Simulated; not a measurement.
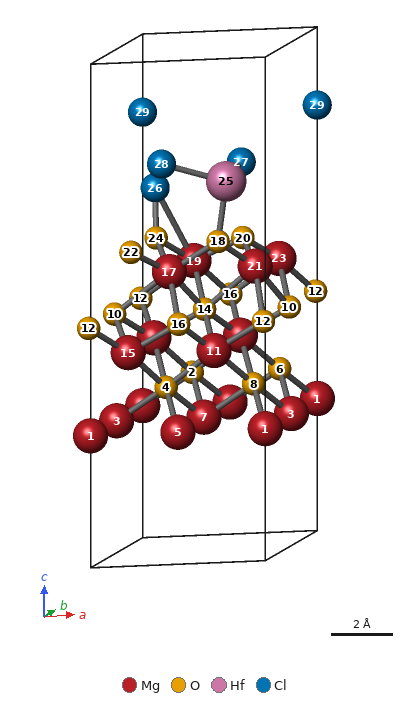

**Figure 1.** The input geometry (ball-and-stick view of the cell of the calculation, with the vacuum cut short, seen slightly off an axis; atoms are numbered from 1 in the order of the input). An atom can appear more than once, as a periodic image.

## Molecular dynamics, with input and output: HfMg₁₂Cl₄O₁₂ (part 1 of 2)

System: HfMg₁₂Cl₄O₁₂ (slab, 29 atoms in the cell).
Method: DFT PBEsol, scalar-relativistic, plane waves, PAW, PAW set soft_1, no spin polarisation.

The structure derives from an entry of the Crystallography Open Database. The input holds or restrains some coordinates. It belongs to a series of runs on one base structure; here: dynamics from the last frame of the run before. Figures and captions count atoms from 1; the log counts them from 0 in places.

### What the program printed
```
Warning: md: disabling space-group detection — thermal motion breaks the input geometry's symmetry, so no spatial operation reduces the k-mesh or symmetrises the density; time reversal is kept, so that k and −k are solved as one point where they differ and the mesh holds both, and exact exchange and, on two spinor components, a DFT+U term hold to it where the run has them: on two components no moment then forms, and a state that bears one, which a typed moment (crystal.atoms[].spin; refused beside efield: under a hybrid functional) reaches, can lie lower, under hf by electronvolts; crystal.symmetry.detect: false (a key that needs symmetry detection or time reversal refuses this as the deck is read) with time_reversal: false beside it drops time reversal too
Warning: [file] the record states the generating functional pbe (its physics header spells it `PBE`), which answers neither for hamiltonian.xc's functional nor for the pbesol family's — results may be inconsistent (PPs are generated against a specific XC)
Warning: [file] the record states the generating functional pbe (its physics header spells it `PBE`), which answers neither for hamiltonian.xc's functional nor for the pbesol family's — results may be inconsistent (PPs are generated against a specific XC)
Warning: [file] the record states the generating functional pbe (its physics header spells it `PBE`), which answers neither for hamiltonian.xc's functional nor for the pbesol family's — results may be inconsistent (PPs are generated against a specific XC)
Warning: [file] the record states the generating functional pbe (its physics header spells it `PBE`), which answers neither for hamiltonian.xc's functional nor for the pbesol family's — results may be inconsistent (PPs are generated against a specific XC)
Engine: dft, x86_64-unknown-linux-gnu
Pseudopotentials: kind: paw
Pseudopotential: Mg, paw, valence charge 10, recommended cutoff 420 eV (normal), [file]
Pseudopotential: O, paw, valence charge 6, recommended cutoff 420 eV (normal), [file]
Pseudopotential: Hf, paw, valence charge 26, recommended cutoff 420 eV (normal), [file]
Pseudopotential: Cl, paw, valence charge 7, recommended cutoff 420 eV (normal), [file]
Functional definition: PBEsol
  exchange = pbesol_x
  correlation = pbesol_c
Crystal: 29 atoms, lattice volume = 621.741 Å³
Basis set: ecut = 420 eV, 12055 PW (Γ), exchange–correlation on 80×80×270 points (8 copies of the dense FFT grid, shifted against one another)
Bands: 152, of which v1, the nominal top of the filled ones, is band 123 counted from 1 (122 counted from 0)
Symmetry: 1 space group operations
k-points: 4
Non-local potential: Mg, projectors of the file, l = 0: 3, l = 1: 2, l = 2: 1
Non-local potential: O, projectors of the file, l = 0: 2, l = 1: 2, l = 2: 1
Non-local potential: Hf, projectors of the file, l = 0: 3, l = 1: 2, l = 2: 2, l = 3: 3
Non-local potential: Cl, projectors of the file, l = 0: 2, l = 1: 2, l = 2: 1
PAW form: soft (Blöchl's): semilocal exchange-correlation on the pseudo side does not see the compensation charge
PAW frozen core: Mg, regenerated for the run's functional, and the local potential with it (the file was generated under x = pbe(κ = 0.804, μ = 0.2195149727645171), c = pbe(β = 0.06672455060314922))
PAW frozen core: O, regenerated for the run's functional, and the local potential with it (the file was generated under x = pbe(κ = 0.804, μ = 0.2195149727645171), c = pbe(β = 0.06672455060314922))
PAW frozen core: Hf, regenerated for the run's functional, and the local potential with it (the file was generated under x = pbe(κ = 0.804, μ = 0.2195149727645171), c = pbe(β = 0.06672455060314922))
PAW frozen core: Cl, regenerated for the run's functional, and the local potential with it (the file was generated under x = pbe(κ = 0.804, μ = 0.2195149727645171), c = pbe(β = 0.06672455060314922))
PAW one-centre angular grid: Mg, 110 points (default); XC on 64 Gauss nodes
PAW one-centre angular grid: O, 110 points (default); XC on 64 Gauss nodes
PAW one-centre angular grid: Hf, 590 points (default); XC on 64 Gauss nodes
PAW one-centre angular grid: Cl, 110 points (default); XC on 64 Gauss nodes
Initial density: superposition of atomic densities (neutral atoms: chi_scale 0, normalization atom)
Initial wavefunctions: pseudopotential atomic-orbital guess
Functional: x = pbesol(κ = 0.804, μ = 0.12345679012345678), c = pbesol(β = 0.046)
SCF iter   1: F=—  HF=-49571.143788 eV  |F-HF|=—  |Δ(HF+E_count)|=         —  Δρ=1.05e-1  dr2=1.10e2  ethr=3.10e-3  ⟨swp⟩=8.2  Hψ=2860  notcnv=0  defer=64
preconditioner: auto → LDOS  [metal: Δε(μ)=0.003 eV  Ē_g=12.414 eV  σ=0.050 eV  W_gap=0.01  n_scr=134 (ndim 8)  ℏωp=16.2 eV  f_vac=0.384  D(μ)=14.97/eV (n_scr^D=78)  β→1.0]
SCF iter   2: F=—  HF=-49725.123848 eV  |F-HF|=—  |Δ(HF+E_count)|=    1.54e2  Δρ=2.92e-1  dr2=3.16e3  ethr=3.10e-3  ⟨swp⟩=7.8  Hψ=1725  notcnv=0  defer=88  recentre
SCF iter   3: F=—  HF=-49556.403190 eV  |F-HF|=—  |Δ(HF+E_count)|=    1.69e2  Δρ=6.10e-2  dr2=6.06e1  ethr=3.10e-3  ⟨swp⟩=5.0  Hψ=1629  notcnv=0  defer=57
SCF iter   4: F=—  HF=-49548.241291 eV  |F-HF|=—  |Δ(HF+E_count)|=    8.16e0  Δρ=2.43e-2  dr2=2.81e1  ethr=3.10e-3  ⟨swp⟩=3.8  Hψ=1037  notcnv=0  defer=84
SCF iter   5: F=—  HF=-49546.269844 eV  |F-HF|=—  |Δ(HF+E_count)|=    1.97e0  Δρ=2.08e-2  dr2=2.50e1  ethr=3.10e-3  ⟨swp⟩=3.8  Hψ=839  notcnv=0  defer=70
SCF iter   6: F=—  HF=-49544.787080 eV  |F-HF|=—  |Δ(HF+E_count)|=    1.48e0  Δρ=2.31e-2  dr2=4.23e0  ethr=3.10e-3  ⟨swp⟩=3.0  Hψ=719  notcnv=0  defer=87
SCF iter   7: F=—  HF=-49544.327648 eV  |F-HF|=—  |Δ(HF+E_count)|=   4.59e-1  Δρ=1.73e-2  dr2=3.23e0  ethr=1.72e-3  ⟨swp⟩=2.5  Hψ=773  notcnv=0  defer=87
SCF iter   8: F=—  HF=-49544.394619 eV  |F-HF|=—  |Δ(HF+E_count)|=   6.70e-2  Δρ=1.84e-2  dr2=3.99e0  ethr=1.31e-3  ⟨swp⟩=3.0  Hψ=1155  notcnv=0  defer=85
SCF iter   9: F=—  HF=-49544.047114 eV  |F-HF|=—  |Δ(HF+E_count)|=   3.48e-1  Δρ=7.37e-3  dr2=1.32e0  ethr=1.31e-3  ⟨swp⟩=2.2  Hψ=639  notcnv=0  defer=87
SCF iter  10: F=—  HF=-49543.912308 eV  |F-HF|=—  |Δ(HF+E_count)|=   1.35e-1  Δρ=4.71e-3  dr2=1.40e-1  ethr=5.38e-4  ⟨swp⟩=3.0  Hψ=676  notcnv=0  defer=83
SCF iter  11: F=—  HF=-49543.908140 eV  |F-HF|=—  |Δ(HF+E_count)|=   4.17e-3  Δρ=3.11e-3  dr2=1.63e-1  ethr=5.69e-5  ⟨swp⟩=2.5  Hψ=720  notcnv=0  defer=81
SCF iter  12: F=—  HF=-49543.909562 eV  |F-HF|=—  |Δ(HF+E_count)|=   1.42e-3  Δρ=2.48e-3  dr2=2.04e-1  ethr=5.69e-5  ⟨swp⟩=1.0  Hψ=527  notcnv=0  defer=81
SCF iter  13: F=—  HF=-49543.905497 eV  |F-HF|=—  |Δ(HF+E_count)|=   4.06e-3  Δρ=1.32e-3  dr2=1.68e-2  ethr=5.69e-5  ⟨swp⟩=1.0  Hψ=527  notcnv=0  defer=81
SCF iter  14: F=—  HF=-49543.905107 eV  |F-HF|=—  |Δ(HF+E_count)|=   3.89e-4  Δρ=7.81e-4  dr2=6.47e-3  ethr=6.84e-6  ⟨swp⟩=1.8  Hψ=616  notcnv=0  defer=81
SCF iter  15: F=—  HF=-49543.905023 eV  |F-HF|=—  |Δ(HF+E_count)|=   8.40e-5  Δρ=5.44e-4  dr2=2.86e-3  ethr=2.63e-6  ⟨swp⟩=1.2  Hψ=534  notcnv=0  defer=81
SCF iter  16: F=—  HF=-49543.904978 eV  |F-HF|=—  |Δ(HF+E_count)|=   4.56e-5  Δρ=3.43e-4  dr2=1.21e-3  ethr=1.16e-6  ⟨swp⟩=1.2  Hψ=528  notcnv=0  defer=81
SCF iter  17: F=—  HF=-49543.904949 eV  |F-HF|=—  |Δ(HF+E_count)|=   2.84e-5  Δρ=1.05e-4  dr2=1.63e-4  ethr=4.91e-7  ⟨swp⟩=1.8  Hψ=591  notcnv=0  defer=81
SCF iter  18: F=—  HF=-49543.904961 eV  |F-HF|=—  |Δ(HF+E_count)|=   1.18e-5  Δρ=1.07e-4  dr2=7.22e-5  ethr=6.62e-8  ⟨swp⟩=2.0  Hψ=708  notcnv=0  defer=81
SCF iter  19: F=—  HF=-49543.904854 eV  |F-HF|=—  |Δ(HF+E_count)|=   1.08e-4  Δρ=6.84e-5  dr2=2.98e-5  ethr=2.94e-8  ⟨swp⟩=1.8  Hψ=531  notcnv=0  defer=81
SCF iter  20: F=—  HF=-49543.904865 eV  |F-HF|=—  |Δ(HF+E_count)|=   1.13e-5  Δρ=4.57e-5  dr2=1.26e-5  ethr=1.21e-8  ⟨swp⟩=2.0  Hψ=680  notcnv=0  defer=81
SCF iter  21: F=—  HF=-49543.905088 eV  |F-HF|=—  |Δ(HF+E_count)|=   2.23e-4  Δρ=4.18e-5  dr2=1.00e-5  ethr=5.13e-9  ⟨swp⟩=2.0  Hψ=841  notcnv=0  defer=81
SCF iter  22: F=—  HF=-49543.905088 eV  |F-HF|=—  |Δ(HF+E_count)|=   3.69e-7  Δρ=1.95e-5  dr2=2.53e-6  ethr=4.08e-9  ⟨swp⟩=2.0  Hψ=566  notcnv=0  defer=81
SCF iter  23: F=—  HF=-49543.905088 eV  |F-HF|=—  |Δ(HF+E_count)|=   9.97e-8  Δρ=1.50e-5  dr2=1.94e-6  ethr=1.03e-9  ⟨swp⟩=2.0  Hψ=785  notcnv=0  defer=81
[...]
  greatest PAW one-centre occupation: 1.000 electrons in one spin orbital (limit 2), on the Mg atom at site 20 (counted from 0), in its partial waves of l = 0
md step     0: t =     0.00 fs  T =   600.0 K  F+E_penalty+E_count = -49543.90508742 eV  E_kin = 1.628676 eV  (27 SCF iters)
Initial density: handed on by an earlier stage of this run
Initial wavefunctions: those handed on with the density
eigensolver tolerance schedule calibrated: the retry pair's looser diagonalisation under-reported the residual by θ = 0.40 (0.16/decade); ethr = c·dr2/N_el runs at the constant in force after the calibration composes with the one it found (an armed cap, an earlier calibration), c = 3.9e-2
preconditioner: auto → LDOS  [metal: Δε(μ)=0.018 eV  Ē_g=12.769 eV  σ=0.050 eV  W_gap=0.09  n_scr=134 (ndim 8)  ℏωp=17.7 eV  f_vac=0.385  D(μ)=19.46/eV (n_scr^D=134)  β→1.0]
md step     1: t =     1.00 fs  T =   601.8 K  F+E_penalty+E_count = -49543.90331067 eV  E_kin = 1.633456 eV  (15 SCF iters)
[... from here on the SCF iterations and repeated set-up lines of each step are left out, up to the last step ...]
md step     2: t =     2.00 fs  T =   626.9 K  F+E_penalty+E_count = -49543.89129314 eV  E_kin = 1.701782 eV  (15 SCF iters)
md step     3: t =     3.00 fs  T =   655.9 K  F+E_penalty+E_count = -49543.87056359 eV  E_kin = 1.780299 eV  (15 SCF iters)
md step     4: t =     4.00 fs  T =   596.4 K  F+E_penalty+E_count = -49543.84465119 eV  E_kin = 1.618984 eV  (15 SCF iters)
md step     5: t =     5.00 fs  T =   532.0 K  F+E_penalty+E_count = -49543.81237739 eV  E_kin = 1.444124 eV  (11 SCF iters)
md step     6: t =     6.00 fs  T =   504.4 K  F+E_penalty+E_count = -49543.77882824 eV  E_kin = 1.369295 eV  (13 SCF iters)
md step     7: t =     7.00 fs  T =   519.1 K  F+E_penalty+E_count = -49543.74088134 eV  E_kin = 1.408950 eV  (12 SCF iters)
md step     8: t =     8.00 fs  T =   509.6 K  F+E_penalty+E_count = -49543.69979004 eV  E_kin = 1.383217 eV  (13 SCF iters)
md step     9: t =     9.00 fs  T =   542.5 K  F+E_penalty+E_count = -49543.65425228 eV  E_kin = 1.472608 eV  (12 SCF iters)
md step    10: t =    10.00 fs  T =   528.3 K  F+E_penalty+E_count = -49543.59808008 eV  E_kin = 1.434115 eV  (14 SCF iters)
md step    11: t =    11.00 fs  T =   410.3 K  F+E_penalty+E_count = -49543.53951942 eV  E_kin = 1.113622 eV  (12 SCF iters)
md step    12: t =    12.00 fs  T =   359.6 K  F+E_penalty+E_count = -49543.49381342 eV  E_kin = 0.976053 eV  (12 SCF iters)
md step    13: t =    13.00 fs  T =   398.2 K  F+E_penalty+E_count = -49543.46641584 eV  E_kin = 1.080970 eV  (12 SCF iters)
md step    14: t =    14.00 fs  T =   408.6 K  F+E_penalty+E_count = -49543.44525293 eV  E_kin = 1.109132 eV  (13 SCF iters)
md step    15: t =    15.00 fs  T =   429.8 K  F+E_penalty+E_count = -49543.42486916 eV  E_kin = 1.166638 eV  (12 SCF iters)
md step    16: t =    16.00 fs  T =   408.0 K  F+E_penalty+E_count = -49543.41080491 eV  E_kin = 1.107581 eV  (13 SCF iters)
md step    17: t =    17.00 fs  T =   400.2 K  F+E_penalty+E_count = -49543.40237985 eV  E_kin = 1.086400 eV  (13 SCF iters)
md step    18: t =    18.00 fs  T =   403.6 K  F+E_penalty+E_count = -49543.39524294 eV  E_kin = 1.095442 eV  (11 SCF iters)
md step    19: t =    19.00 fs  T =   490.5 K  F+E_penalty+E_count = -49543.38121121 eV  E_kin = 1.331405 eV  (12 SCF iters)
md step    20: t =    20.00 fs  T =   441.7 K  F+E_penalty+E_count = -49543.35657044 eV  E_kin = 1.199047 eV  (15 SCF iters)
md step    21: t =    21.00 fs  T =   491.6 K  F+E_penalty+E_count = -49543.32696601 eV  E_kin = 1.334469 eV  (12 SCF iters)
md step    22: t =    22.00 fs  T =   496.4 K  F+E_penalty+E_count = -49543.29397077 eV  E_kin = 1.347366 eV  (12 SCF iters)
md step    23: t =    23.00 fs  T =   519.6 K  F+E_penalty+E_count = -49543.25891629 eV  E_kin = 1.410506 eV  (11 SCF iters)
md step    24: t =    24.00 fs  T =   486.7 K  F+E_penalty+E_count = -49543.22511567 eV  E_kin = 1.321022 eV  (12 SCF iters)
md step    25: t =    25.00 fs  T =   584.9 K  F+E_penalty+E_count = -49543.19402600 eV  E_kin = 1.587778 eV  (12 SCF iters)
md step    26: t =    26.00 fs  T =   565.4 K  F+E_penalty+E_count = -49543.16656674 eV  E_kin = 1.534646 eV  (11 SCF iters)
md step    27: t =    27.00 fs  T =   500.5 K  F+E_penalty+E_count = -49543.14574008 eV  E_kin = 1.358590 eV  (13 SCF iters)
md step    28: t =    28.00 fs  T =   522.0 K  F+E_penalty+E_count = -49543.12911247 eV  E_kin = 1.416892 eV  (12 SCF iters)
md step    29: t =    29.00 fs  T =   477.5 K  F+E_penalty+E_count = -49543.11731321 eV  E_kin = 1.296056 eV  (11 SCF iters)
md step    30: t =    30.00 fs  T =   470.0 K  F+E_penalty+E_count = -49543.10577502 eV  E_kin = 1.275804 eV  (16 SCF iters)
md step    31: t =    31.00 fs  T =   495.8 K  F+E_penalty+E_count = -49543.09464200 eV  E_kin = 1.345794 eV  (12 SCF iters)
md step    32: t =    32.00 fs  T =   509.6 K  F+E_penalty+E_count = -49543.08734254 eV  E_kin = 1.383186 eV  (8 SCF iters)
md step    33: t =    33.00 fs  T =   561.0 K  F+E_penalty+E_count = -49543.08205056 eV  E_kin = 1.522861 eV  (9 SCF iters)
md step    34: t =    34.00 fs  T =   548.2 K  F+E_penalty+E_count = -49543.06988977 eV  E_kin = 1.488050 eV  (13 SCF iters)
md step    35: t =    35.00 fs  T =   560.7 K  F+E_penalty+E_count = -49543.04709352 eV  E_kin = 1.522055 eV  (13 SCF iters)
md step    36: t =    36.00 fs  T =   492.7 K  F+E_penalty+E_count = -49543.02324980 eV  E_kin = 1.337292 eV  (11 SCF iters)
md step    37: t =    37.00 fs  T =   482.7 K  F+E_penalty+E_count = -49543.00254481 eV  E_kin = 1.310164 eV  (12 SCF iters)
md step    38: t =    38.00 fs  T =   480.4 K  F+E_penalty+E_count = -49542.97724006 eV  E_kin = 1.304104 eV  (13 SCF iters)
md step    39: t =    39.00 fs  T =   516.8 K  F+E_penalty+E_count = -49542.94938349 eV  E_kin = 1.402784 eV  (11 SCF iters)
md step    40: t =    40.00 fs  T =   520.3 K  F+E_penalty+E_count = -49542.92857369 eV  E_kin = 1.412433 eV  (15 SCF iters)
md step    41: t =    41.00 fs  T =   530.4 K  F+E_penalty+E_count = -49542.91318847 eV  E_kin = 1.439753 eV  (12 SCF iters)
md step    42: t =    42.00 fs  T =   583.7 K  F+E_penalty+E_count = -49542.90320498 eV  E_kin = 1.584414 eV  (11 SCF iters)
md step    43: t =    43.00 fs  T =   490.1 K  F+E_penalty+E_count = -49542.89611321 eV  E_kin = 1.330422 eV  (13 SCF iters)
md step    44: t =    44.00 fs  T =   425.0 K  F+E_penalty+E_count = -49542.89389499 eV  E_kin = 1.153679 eV  (12 SCF iters)
md step    45: t =    45.00 fs  T =   449.3 K  F+E_penalty+E_count = -49542.89684771 eV  E_kin = 1.219536 eV  (12 SCF iters)
md step    46: t =    46.00 fs  T =   485.9 K  F+E_penalty+E_count = -49542.89433588 eV  E_kin = 1.318829 eV  (11 SCF iters)
md step    47: t =    47.00 fs  T =   448.1 K  F+E_penalty+E_count = -49542.88740957 eV  E_kin = 1.216476 eV  (13 SCF iters)
md step    48: t =    48.00 fs  T =   555.9 K  F+E_penalty+E_count = -49542.87779386 eV  E_kin = 1.508895 eV  (13 SCF iters)
md step    49: t =    49.00 fs  T =   482.9 K  F+E_penalty+E_count = -49542.86053783 eV  E_kin = 1.310783 eV  (13 SCF iters)
md step    50: t =    50.00 fs  T =   473.4 K  F+E_penalty+E_count = -49542.84165040 eV  E_kin = 1.285082 eV  (17 SCF iters)
md step    51: t =    51.00 fs  T =   439.4 K  F+E_penalty+E_count = -49542.82558778 eV  E_kin = 1.192608 eV  (12 SCF iters)
md step    52: t =    52.00 fs  T =   390.6 K  F+E_penalty+E_count = -49542.81268808 eV  E_kin = 1.060203 eV  (9 SCF iters)
md step    53: t =    53.00 fs  T =   432.2 K  F+E_penalty+E_count = -49542.80146046 eV  E_kin = 1.173292 eV  (12 SCF iters)
md step    54: t =    54.00 fs  T =   334.1 K  F+E_penalty+E_count = -49542.79611783 eV  E_kin = 0.906955 eV  (12 SCF iters)
md step    55: t =    55.00 fs  T =   360.5 K  F+E_penalty+E_count = -49542.79858428 eV  E_kin = 0.978525 eV  (12 SCF iters)
md step    56: t =    56.00 fs  T =   379.4 K  F+E_penalty+E_count = -49542.80046465 eV  E_kin = 1.029954 eV  (13 SCF iters)
md step    57: t =    57.00 fs  T =   384.5 K  F+E_penalty+E_count = -49542.80299052 eV  E_kin = 1.043837 eV  (10 SCF iters)
md step    58: t =    58.00 fs  T =   464.3 K  F+E_penalty+E_count = -49542.81364992 eV  E_kin = 1.260341 eV  (13 SCF iters)
md step    59: t =    59.00 fs  T =   450.4 K  F+E_penalty+E_count = -49542.82716044 eV  E_kin = 1.222552 eV  (13 SCF iters)
md step    60: t =    60.00 fs  T =   440.3 K  F+E_penalty+E_count = -49542.83350999 eV  E_kin = 1.195107 eV  (16 SCF iters)
md step    61: t =    61.00 fs  T =   476.7 K  F+E_penalty+E_count = -49542.82494795 eV  E_kin = 1.294075 eV  (14 SCF iters)
md step    62: t =    62.00 fs  T =   470.6 K  F+E_penalty+E_count = -49542.79977378 eV  E_kin = 1.277539 eV  (12 SCF iters)
md step    63: t =    63.00 fs  T =   453.4 K  F+E_penalty+E_count = -49542.76308433 eV  E_kin = 1.230784 eV  (12 SCF iters)
md step    64: t =    64.00 fs  T =   401.1 K  F+E_penalty+E_count = -49542.72942672 eV  E_kin = 1.088756 eV  (12 SCF iters)
```

A run of the PBEsol dynamics calculation behind this (29 atoms in its input) took 25 min on 2 threads of Intel Xeon Platinum 8259CL (Skylake/Cascade Lake), with a peak memory of 1.6 GiB. Command: `dft run input.yaml --threads 2 --pin off --max-ram 5120MiB --backend cpu --events-out ev --progress --plain --runs-dir out`. The host was shared, and the program was a development build.
